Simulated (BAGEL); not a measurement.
# C2H8N2 (1,1-dimethylhydrazine): B3LYP/6-31G(d) (density fitting with cc-pvqz-jkfit, spherical functions)

Aim: the energy change on altering one bond length of C2H8N2 (1,1-dimethylhydrazine) at B3LYP/6-31G* (density fitting with cc-pvqz-jkfit, spherical functions), from 2 runs. 

The results are computed with BAGEL 1.2.2.

4 further runs of the same task are left out: 2 that didn't finish, 2 set aside as unsound or not needed.

## (1) The system as given

The species is C2H8N2 (12 atoms), meant as a singlet with charge 0. As SMILES, `CN(C)N`. The coordinates come from a PBE0-D4/def2-TZVP relaxation. This is a higher conformer, about 14 kJ/mol above the lowest found by a separate search.

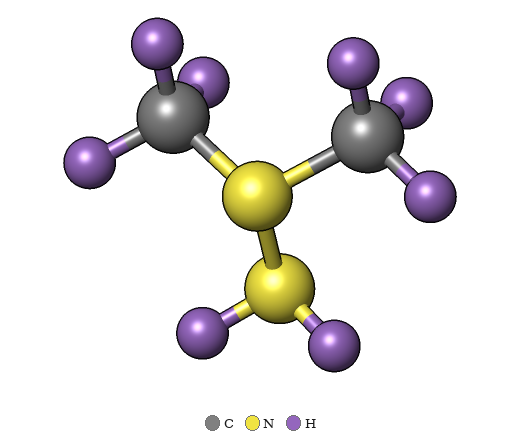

Viewed from a chosen angle; carbon grey, nitrogen yellow, hydrogen purple.

## (2) A single-point energy at B3LYP/6-31G(d) (density fitting with cc-pvqz-jkfit, spherical functions)

calc.json reads:

```json
{ "bagel": [

{
  "title": "molecule",
  "basis": "6-31gs.json",
  "df_basis": "cc-pvqz-jkfit",
  "angstrom": "true",
  "geometry": [
    { "atom": "C", "xyz": [   -0.549700,    1.026070,   -0.590450 ] },
    { "atom": "N", "xyz": [    0.254390,   -0.153100,   -0.366640 ] },
    { "atom": "C", "xyz": [    0.946400,   -0.058140,    0.898070 ] },
    { "atom": "N", "xyz": [   -0.661470,   -1.274130,   -0.262710 ] },
    { "atom": "H", "xyz": [   -1.058670,    0.950230,   -1.555230 ] },
    { "atom": "H", "xyz": [   -1.310520,    1.170400,    0.194300 ] },
    { "atom": "H", "xyz": [    0.103620,    1.899360,   -0.624140 ] },
    { "atom": "H", "xyz": [    1.610560,    0.807290,    0.874430 ] },
    { "atom": "H", "xyz": [    1.561150,   -0.949160,    1.052020 ] },
    { "atom": "H", "xyz": [    0.253000,    0.037910,    1.749780 ] },
    { "atom": "H", "xyz": [   -1.081640,   -1.360410,   -1.185440 ] },
    { "atom": "H", "xyz": [   -0.067120,   -2.096310,   -0.183980 ] }
  ]
},
{ "title": "ks", "xc_func": "b3lyp" },
{ "title": "print", "file": "orbitals.molden", "orbitals": "true" }

]}
```

The basis set 6-31G* is read from a file made from the Basis Set Exchange's data (not shown).

Command:

```sh
$ BAGEL_NUM_THREADS=1 BAGEL calc.json > calc.out
```

Log:

```text
* using 1 threads per process

  ===============================================================
  ===============================================================

  *** Geometry ***

  { "atom" : "C", "xyz" : [     -1.038782,      1.938991,     -1.115789 ] },
  { "atom" : "N", "xyz" : [      0.480727,     -0.289317,     -0.692849 ] },
  { "atom" : "C", "xyz" : [      1.788437,     -0.109869,      1.697106 ] },
  { "atom" : "N", "xyz" : [     -1.249997,     -2.407757,     -0.496450 ] },
  { "atom" : "H", "xyz" : [     -2.000596,      1.795674,     -2.938959 ] },
  { "atom" : "H", "xyz" : [     -2.476524,      2.211735,      0.367174 ] },
  { "atom" : "H", "xyz" : [      0.195813,      3.589270,     -1.179454 ] },
  { "atom" : "H", "xyz" : [      3.043517,      1.525557,      1.652433 ] },
  { "atom" : "H", "xyz" : [      2.950146,     -1.793652,      1.988030 ] },
  { "atom" : "H", "xyz" : [      0.478101,      0.071640,      3.306605 ] },
  { "atom" : "H", "xyz" : [     -2.044003,     -2.570802,     -2.240157 ] },
  { "atom" : "H", "xyz" : [     -0.126838,     -3.961452,     -0.347672 ] },

  Number of auxiliary basis functions:      832

  Since a DF basis is specified, we compute 2- and 3-index integrals:
    o Being stored without compression. Storage requirement is 0.035 GB

  Number of basis functions:       72
  Number of electrons      :       34

    * METHOD: MOLECULE                             0.82

  *** Kohn-Sham DFT ***

    * Removing 23889 points whose weight is below 1.00e-10
    * Grid points: 154983

  === Nuclear Repulsion ===
   139.6058781471

       - DIIS with orbital gradients will be used.

  === KS iteration (b3lyp / 6-31gs.json) ===
      0       -157.90967611          0.18721682           0.47
      1       -154.37090758          0.13291009           0.43
      2       -138.83371178          0.22050448           0.42
      3       -174.91976350          0.18983306           0.43
      4       -175.25034489          0.16397103           0.44
      5       -181.77941830          0.15161604           0.43
      6       -181.72511965          0.15193910           0.45
      7       -155.38961572          0.16477796           0.44
      8       -178.18740860          0.14102162           0.43
      9       -188.34084532          0.08231389           0.43
     10       -189.44981191          0.05357437           0.43
     11       -190.00243372          0.03571434           0.43
     12       -190.26415612          0.02321773           0.43
     13       -190.42899415          0.01100958           0.43
     14       -190.46996466          0.00311361           0.43
     15       -190.47307296          0.00070123           0.43
     16       -190.47323331          0.00010569           0.43
     17       -190.47323690          0.00003825           0.43
     18       -190.47323746          0.00001181           0.44
     19       -190.47323751          0.00000412           0.43
     20       -190.47323751          0.00000204           0.44
     21       -190.47323751          0.00000047           0.44
     22       -190.47323751          0.00000008           0.44
     23       -190.47323751          0.00000005           0.45
     24       -190.47323751          0.00000003           0.45
     25       -190.47323751          0.00000001           0.42
    * SCF iteration converged.

    * Permanent dipole moment:
           (   -0.142963,     0.062641,     0.192983) a.u.

    * METHOD: KS                                  12.33

    * METHOD: PRINT                                0.01

  ===============================================================
```

It took 14 s on 1 thread of Arm Neoverse V1, shared host; peak memory 0.52 GiB.

## (3) The distorted shape at the same level

dft.json reads:

```json
{ "bagel" : [

{
  "title" : "molecule",
  "basis" : "6-31gs.json",
  "df_basis" : "cc-pvqz-jkfit",
  "angstrom" : "true",
  "geometry" : [
    { "atom" : "C", "xyz" : [    0.061083,    1.117081,    0.567322 ] },
    { "atom" : "N", "xyz" : [    0.865173,   -0.062089,    0.791132 ] },
    { "atom" : "C", "xyz" : [    1.557183,    0.032871,    2.055842 ] },
    { "atom" : "N", "xyz" : [   -0.050687,   -1.183119,    0.895062 ] },
    { "atom" : "H", "xyz" : [   -1.058670,    0.950230,   -1.555230 ] },
    { "atom" : "H", "xyz" : [   -0.699737,    1.261411,    1.352072 ] },
    { "atom" : "H", "xyz" : [    0.714403,    1.990371,    0.533632 ] },
    { "atom" : "H", "xyz" : [    2.221343,    0.898301,    2.032202 ] },
    { "atom" : "H", "xyz" : [    2.171933,   -0.858149,    2.209792 ] },
    { "atom" : "H", "xyz" : [    0.863783,    0.128921,    2.907552 ] },
    { "atom" : "H", "xyz" : [   -0.470857,   -1.269399,   -0.027668 ] },
    { "atom" : "H", "xyz" : [    0.543663,   -2.005299,    0.973792 ] }
  ]
},
{ "title" : "ks", "xc_func" : "b3lyp", "charge" : 0 },
{ "title" : "print", "file" : "orbitals.molden", "orbitals" : "true" }

]}
```

The basis set 6-31G* is read from a file made from the Basis Set Exchange's data (not shown).

Command:

```sh
$ BAGEL_NUM_THREADS=1 BAGEL dft.json > dft.out
```

Log:

```text
* using 1 threads per process

  ===============================================================
  ===============================================================

  *** Geometry ***

  { "atom" : "C", "xyz" : [      0.115430,      2.110977,      1.072083 ] },
  { "atom" : "N", "xyz" : [      1.634940,     -0.117331,      1.495023 ] },
  { "atom" : "C", "xyz" : [      2.942649,      0.062117,      3.884978 ] },
  { "atom" : "N", "xyz" : [     -0.095785,     -2.235771,      1.691422 ] },
  { "atom" : "H", "xyz" : [     -2.000596,      1.795674,     -2.938959 ] },
  { "atom" : "H", "xyz" : [     -1.322311,      2.383721,      2.555046 ] },
  { "atom" : "H", "xyz" : [      1.350026,      3.761256,      1.008418 ] },
  { "atom" : "H", "xyz" : [      4.197730,      1.697543,      3.840305 ] },
  { "atom" : "H", "xyz" : [      4.104359,     -1.621667,      4.175902 ] },
  { "atom" : "H", "xyz" : [      1.632313,      0.243625,      5.494477 ] },
  { "atom" : "H", "xyz" : [     -0.889791,     -2.398816,     -0.052285 ] },
  { "atom" : "H", "xyz" : [      1.027374,     -3.789466,      1.840200 ] },

  Number of auxiliary basis functions:      832

  Since a DF basis is specified, we compute 2- and 3-index integrals:
    o Being stored without compression. Storage requirement is 0.035 GB

  Number of basis functions:       72
  Number of electrons      :       34

    * METHOD: MOLECULE                             0.83

  *** Kohn-Sham DFT ***

    * Removing 22619 points whose weight is below 1.00e-10
    * Grid points: 156253

  === Nuclear Repulsion ===
   136.4149866347

       - DIIS with orbital gradients will be used.

  === KS iteration (b3lyp / 6-31gs.json) ===
      0       -157.49218697          0.18577341           0.44
      1       -155.53797210          0.13192606           0.42
      2       -146.19460605          0.23690221           0.43
      3       -171.82740570          0.16593332           0.43
      4       -179.13324583          0.14662147           0.45
      5       -182.81020895          0.13043806           0.42
      6       -183.15740500          0.12610929           0.43
      7       -161.77090082          0.17315908           0.45
      8       -189.58967486          0.03752538           0.45
      9       -189.27403018          0.04415716           0.45
     10       -190.18586491          0.01534464           0.45
     11       -190.27759606          0.00641026           0.44
     12       -190.28485708          0.00599107           0.43
     13       -190.30657815          0.00080118           0.42
     14       -190.30676777          0.00043493           0.43
     15       -190.30683933          0.00011206           0.43
     16       -190.30684411          0.00009016           0.44
     17       -190.30684658          0.00003361           0.43
     18       -190.30684700          0.00001435           0.42
     19       -190.30684708          0.00000710           0.42
     20       -190.30684710          0.00000458           0.43
     21       -190.30684711          0.00000084           0.44
     22       -190.30684711          0.00000074           0.45
     23       -190.30684711          0.00000045           0.44
     24       -190.30684711          0.00000008           0.44
     25       -190.30684711          0.00000004           0.44
     26       -190.30684711          0.00000001           0.45
    * SCF iteration converged.

    * Permanent dipole moment:
           (   -0.682048,     0.290414,    -0.717570) a.u.

    * METHOD: KS                                  12.76

    * METHOD: PRINT                                0.01

  ===============================================================
```

Wall time 14 s (1 thread of Arm Neoverse V1, shared host); peak memory 0.52 GiB.

## (4) Results

At B3LYP/6-31G* (density fitting with cc-pvqz-jkfit, spherical functions):

| quantity | value |
| --- | --- |
| first shape: total energy | -190.47324 Eh |
| first shape: dipole moment | 0.63 D |
| first shape: HOMO energy | -5.01 eV |
| first shape: LUMO energy | 2.11 eV |
| first shape: HOMO–LUMO gap | 7.12 eV |
| distorted shape: total energy | -190.30685 Eh |
| distorted shape: dipole moment | 2.62 D |
| distorted shape: HOMO energy | -5.58 eV |
| distorted shape: LUMO energy | -2.61 eV |
| distorted shape: HOMO–LUMO gap | 2.97 eV |
| energy change with the C1–H5 bond stretched from 1.093 to 2.406 Å | 4.528 eV |

One bond (distorted shape) is far stretched, which a spin-restricted single reference describes badly; a broken-symmetry solution may lie lower. With the C1–H5 bond stretched from 1.093 to 2.406 Å the energy rises by 4.53 eV (104 kcal/mol). The first shape isn't relaxed at this level, so the change isn't measured from a minimum. A restricted reference can't describe the breaking bond well at this length.
